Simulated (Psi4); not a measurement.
**Single-point calculation, with input and output: CHClFGeN (part 1 of 2)**

The run: single-point calculation of CHClFGeN. Method and program: CAM-B3LYP/def2-SVP, UKS (Psi4 1.11).

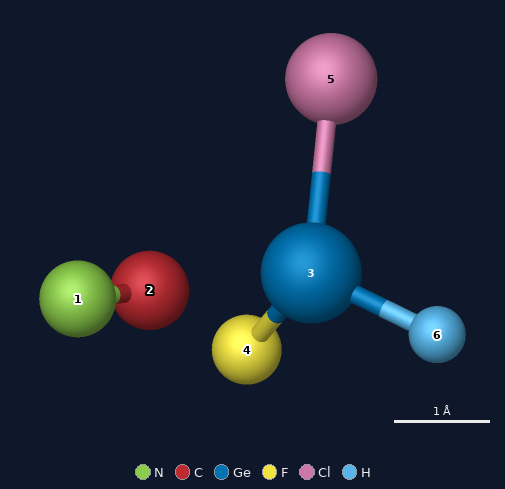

Figure 1. The structure (ball-and-stick view, seen at a tilt; atoms are numbered from 1 in the order of the input). Sticks mark near contacts. Bond lengths as drawn: Cl–Ge 2.11 Å, C–N 1.15 Å, F–Ge 1.72 Å and Ge–H 1.52 Å.

**Summary**

```tsv
quantity	value
outcome	converged
total energy	−2730.011983 hartree
basis functions	97
HOMO	−10.88 eV
LUMO	−1.93 eV
dipole moment	5.06 D
hardware	1 thread of AMD EPYC (Zen 3), 192 GiB of memory available, shared host
wall time	23 s
peak memory	0.59 GiB
```

**Input file (chclfgen.py)**
```python
import psi4

psi4.set_memory('1600 MB')
psi4.set_num_threads(1)
psi4.core.set_output_file('psi4.out', False)

mol = psi4.geometry("""
N     -1.271236    -2.830573     0.010419
C     -0.778336    -1.790873     0.019819
Ge     0.237100     0.477900     0.107700
F      1.896000     0.253800    -0.276600
Cl    -0.627600     1.648100    -1.423900
H      0.117300     1.130400     1.475800
units angstrom
symmetry c1
""")

options = {'reference': 'uks', 'guess_mix': True}
psi4.set_options(options)

psi4.set_options({'reference': 'uhf', 'stability_analysis': 'follow', 'max_attempts': 5})
psi4.energy('scf/def2-SVP')
psi4.set_options({'reference': 'uks', 'stability_analysis': 'none', 'guess': 'read', 'guess_mix': False})

e_tot, wfn = psi4.energy('cam-b3lyp/def2-SVP', molecule=mol, return_wfn=True)
print('E =', round(e_tot, 9))
```

Launched with:
```bash
python chclfgen.py
```

**Log**
```
=> Loading Basis Set <=

    Name: DEF2-SVP
    Role: ORBITAL
    Keyword: BASIS

         ---------------------------------------------------------
                                   SCF
                              UHF Reference
                        1 Threads,   1525 MiB Core
         ---------------------------------------------------------

  ==> Geometry <==

    Molecular point group: c1
    Full point group: C1

    Geometry (in Angstrom), charge = 0, multiplicity = 1:

       Center              X                  Y                   Z               Mass
    ------------   -----------------  -----------------  -----------------  -----------------
         N           -1.300792007205    -3.074556865248     0.302316465418    14.003074004430
         C           -0.807892007205    -2.034856865248     0.311716465418    12.000000000000
         GE           0.207543992795     0.233916134752     0.399597465418    73.921177761000
         F            1.866443992795     0.009816134752     0.015297465418    18.998403162730
         CL          -0.657156007205     1.404116134752    -1.132002534582    34.968852682000
         H            0.087743992795     0.886416134752     1.767697465418     1.007825032230

  Running in c1 symmetry.

  Rotational constants: A =      0.11383  B =      0.05430  C =      0.04116 [cm^-1]
  Rotational constants: A =   3412.42074  B =   1627.74850  C =   1234.04219 [MHz]
  Nuclear repulsion =  405.224404819887127

  Charge       = 0
  Multiplicity = 1
  Electrons    = 72
  Nalpha       = 36
  Nbeta        = 36

  ==> Algorithm <==

  SCF Algorithm Type is DF.
  DIIS enabled.
  MOM disabled.
  Fractional occupation disabled.
  Guess Type is SAD.
  Energy threshold   = 1.00e-06
  Density threshold  = 1.00e-06
  Integral threshold = 1.00e-12

  ==> Primary Basis <==

  Basis Set: DEF2-SVP
    Blend: DEF2-SVP
    Number of shells: 41
    Number of basis functions: 97
    Number of Cartesian functions: 104
    Spherical Harmonics?: true
    Max angular momentum: 2

   => Loading Basis Set <=

    Name: (DEF2-SVP AUX)
    Role: JKFIT
    Keyword: DF_BASIS_SCF

  ==> Integral Setup <==

  DFHelper Memory: AOs need 0.047 GiB; user supplied 1.118 GiB.
  SCF_SUBTYPE=INCORE selected. In-core MEM_DF algorithm will be used.
  Using in-core AOs.

  ==> MemDFJK: Density-Fitted J/K Matrices <==

    J tasked:                   Yes
    K tasked:                   Yes
    wK tasked:                   No
    Memory [MiB]:              1144
    Algorithm:                 Core
    Schwarz Cutoff:           1E-12
    Mask sparsity (%):       7.7160
    Fitting Condition:        1E-10

   => Auxiliary Basis Set <=

  Basis Set: (DEF2-SVP AUX)
    Blend: DEF2-UNIVERSAL-JKFIT
    Number of shells: 179
    Number of basis functions: 641
    Number of Cartesian functions: 821
    Spherical Harmonics?: true
    Max angular momentum: 5

  Minimum eigenvalue in the overlap matrix is 5.4018585575E-03.
  Reciprocal condition number of the overlap matrix is 1.5304487016E-03.
    Using symmetric orthogonalization.

  ==> Pre-Iterations <==

  SCF Guess: Superposition of Atomic Densities via on-the-fly atomic UHF (no occupation information).

   -------------------------
    Irrep   Nso     Nmo
   -------------------------
     A         97      97
   -------------------------
    Total      97      97
   -------------------------

  ==> Iterations <==

                           Total Energy        Delta E     RMS |[F,P]|

   @DF-UHF iter SAD: -2721.44881854833238   -2.72145e+03   0.00000e+00
  Mixing beta HOMO/LUMO orbitals (36,37)
   @DF-UHF iter   1: -2725.65126495459344   -4.20245e+00   2.12475e-02 ADIIS/DIIS
   @DF-UHF iter   2: -2725.75833155429336   -1.07067e-01   1.73244e-02 ADIIS/DIIS
   @DF-UHF iter   3: -2726.14008559291324   -3.81754e-01   1.24074e-02 ADIIS/DIIS
   @DF-UHF iter   4: -2726.61219975576523   -4.72114e-01   2.23117e-03 ADIIS/DIIS
   @DF-UHF iter   5: -2726.63813779025804   -2.59380e-02   9.00971e-04 ADIIS/DIIS
   @DF-UHF iter   6: -2726.64715926032022   -9.02147e-03   3.94427e-04 ADIIS/DIIS
   @DF-UHF iter   7: -2726.65025184843580   -3.09259e-03   2.18650e-04 ADIIS/DIIS
   @DF-UHF iter   8: -2726.65158383881726   -1.33199e-03   1.52491e-04 ADIIS/DIIS
   @DF-UHF iter   9: -2726.65243114470832   -8.47306e-04   9.84653e-05 DIIS
   @DF-UHF iter  10: -2726.65294585643096   -5.14712e-04   4.99900e-05 DIIS
   @DF-UHF iter  11: -2726.65309119899166   -1.45343e-04   2.37508e-05 DIIS
   @DF-UHF iter  12: -2726.65311461883539   -2.34198e-05   1.51988e-05 DIIS
   @DF-UHF iter  13: -2726.65312398140532   -9.36257e-06   1.31056e-05 DIIS
   @DF-UHF iter  14: -2726.65313361974086   -9.63834e-06   1.20763e-05 DIIS
   @DF-UHF iter  15: -2726.65314702559681   -1.34059e-05   1.10773e-05 DIIS
   @DF-UHF iter  16: -2726.65316937888383   -2.23533e-05   9.27246e-06 DIIS
   @DF-UHF iter  17: -2726.65320058416864   -3.12053e-05   4.78310e-06 DIIS
   @DF-UHF iter  18: -2726.65320676970396   -6.18554e-06   2.47720e-06 DIIS
   @DF-UHF iter  19: -2726.65320761120620   -8.41502e-07   9.66170e-07 DIIS
  Energy and wave function converged.

    Wavefunction stable under totally symmetric rotations.
    Lowest totally symmetric eigenvalue: 0.015949
    Lowest UHF->UHF stability eigenvalues:
       A 0.015949

    Stability analysis over.

  ==> Post-Iterations <==

   @Spin Contamination Metric:   2.849853615E-07
   @S^2 Expected:                0.000000000E+00
   @S^2 Observed:                2.849853615E-07
   @S   Expected:                0.000000000E+00
   @S   Observed:                0.000000000E+00

    Orbital Energies [Eh]
    ---------------------

    Alpha Occupied:

       1A   -405.359937     2A   -104.852035     3A    -52.281787
       4A    -46.384402     5A    -46.383326     6A    -46.382544
       7A    -26.321467     8A    -15.565362     9A    -11.274003
      10A    -10.615259    11A     -8.089793    12A     -8.086768
      13A     -8.086720    14A     -7.341592    15A     -5.321124
      16A     -5.320397    17A     -5.317746    18A     -1.805731
      19A     -1.796480    20A     -1.792869    21A     -1.790979
      22A     -1.790386    23A     -1.573569    24A     -1.193164
      25A     -1.147702    26A     -0.804554    27A     -0.699043
      28A     -0.694323    29A     -0.669296    30A     -0.600913
      31A     -0.573215    32A     -0.534870    33A     -0.520786
      34A     -0.494500    35A     -0.466825    36A     -0.466511

    Alpha Virtual:

      37A      0.025834    38A      0.090095    39A      0.103643
      40A      0.154073    41A      0.229931    42A      0.240725
      43A      0.267353    44A      0.324063    45A      0.390174
      46A      0.469477    47A      0.508335    48A      0.514286
      49A      0.557946    50A      0.575174    51A      0.648012
      52A      0.720056    53A      0.748043    54A      0.764343
      55A      0.804399    56A      0.889414    57A      0.907017
      58A      0.985290    59A      1.006692    60A      1.025865
      61A      1.044987    62A      1.067264    63A      1.127572
      64A      1.129817    65A      1.144904    66A      1.181279
      67A      1.203147    68A      1.215462    69A      1.393770
      70A      1.498881    71A      1.531126    72A      1.555128
      73A      1.608787    74A      1.769743    75A      1.804690
      76A      1.913165    77A      1.914949    78A      1.961699
      79A      1.965403    80A      2.020458    81A      2.091214
      82A      2.613061    83A      2.617800    84A      2.629447
      85A      2.708280    86A      2.711851    87A      2.721703
      88A      2.883302    89A      2.943405    90A      3.246472
      91A      3.248549    92A      3.438362    93A      3.444151
      94A      3.477423    95A      3.490583    96A      3.712005
      97A      3.861600

    Beta Occupied:

       1A   -405.359935     2A   -104.852037     3A    -52.281786
       4A    -46.384401     5A    -46.383325     6A    -46.382543
       7A    -26.321471     8A    -15.565339     9A    -11.274025
      10A    -10.615260    11A     -8.089798    12A     -8.086769
      13A     -8.086721    14A     -7.341590    15A     -5.321121
      16A     -5.320395    17A     -5.317745    18A     -1.805731
      19A     -1.796479    20A     -1.792869    21A     -1.790978
      22A     -1.790386    23A     -1.573578    24A     -1.193131
      25A     -1.147709    26A     -0.804551    27A     -0.699045
      28A     -0.694327    29A     -0.669308    30A     -0.600929
      31A     -0.573222    32A     -0.534862    33A     -0.520788
      34A     -0.494517    35A     -0.466788    36A     -0.466490

    Beta Virtual:

      37A      0.025826    38A      0.090104    39A      0.103650
      40A      0.154081    41A      0.229935    42A      0.240724
      43A      0.267354    44A      0.324063    45A      0.390177
      46A      0.469483    47A      0.508337    48A      0.514285
      49A      0.557947    50A      0.575176    51A      0.648010
      52A      0.720055    53A      0.748016    54A      0.764298
      55A      0.804391    56A      0.889425    57A      0.907019
      58A      0.985286    59A      1.006692    60A      1.025861
      61A      1.044982    62A      1.067263    63A      1.127622
      64A      1.129835    65A      1.144920    66A      1.181278
      67A      1.203148    68A      1.215459    69A      1.393768
      70A      1.498877    71A      1.531121    72A      1.555123
      73A      1.608785    74A      1.769744    75A      1.804690
      76A      1.913117    77A      1.914900    78A      1.961686
      79A      1.965390    80A      2.020453    81A      2.091215
      82A      2.613099    83A      2.617856    84A      2.629466
      85A      2.708283    86A      2.711856    87A      2.721704
      88A      2.883305    89A      2.943406    90A      3.246486
      91A      3.248560    92A      3.438361    93A      3.444150
      94A      3.477418    95A      3.490579    96A      3.712015
      97A      3.861596

    Final Occupation by Irrep:
              A
    DOCC [    36 ]
    SOCC [     0 ]
    NA   [    36 ]
    NB   [    36 ]

  @DF-UHF Final Energy: -2726.65320761120620

   => Energetics <=

    Nuclear Repulsion Energy =            405.2244048198871269
    One-Electron Energy =               -4598.9553274193585821
    Two-Electron Energy =                1467.0777149882651429
    Total Energy =                      -2726.6532076112061986

  UHF NO Occupations:
  HONO-2 :   34  A 2.0000000
  HONO-1 :   35  A 2.0000000
  HONO-0 :   36  A 1.9999999
  LUNO+0 :   37  A 0.0000001
  LUNO+1 :   38  A 0.0000000
  LUNO+2 :   39  A 0.0000000
  LUNO+3 :   40  A 0.0000000

Computation Completed

Properties will be evaluated at   0.000000,   0.000000,   0.000000 [a0]

Properties computed using the SCF density matrix

 Multipole Moments:

 ------------------------------------------------------------------------------------
     Multipole            Electronic (a.u.)      Nuclear  (a.u.)        Total (a.u.)
 ------------------------------------------------------------------------------------

 L = 1.  Multiply by 2.5417464519 to convert [e a0] to [Debye]
 Dipole X            :          3.3182242           -3.0186495            0.2995747
 Dipole Y            :          4.7065304           -2.6474823            2.0590481
 Dipole Z            :          1.7342666           -1.0677623            0.6665043
 Magnitude           :                                                    2.1848689

 ------------------------------------------------------------------------------------

	total time  =          9 seconds =       0.15 minutes

   => Loading Basis Set <=

    Name: DEF2-SVP
    Role: ORBITAL
    Keyword: BASIS
```
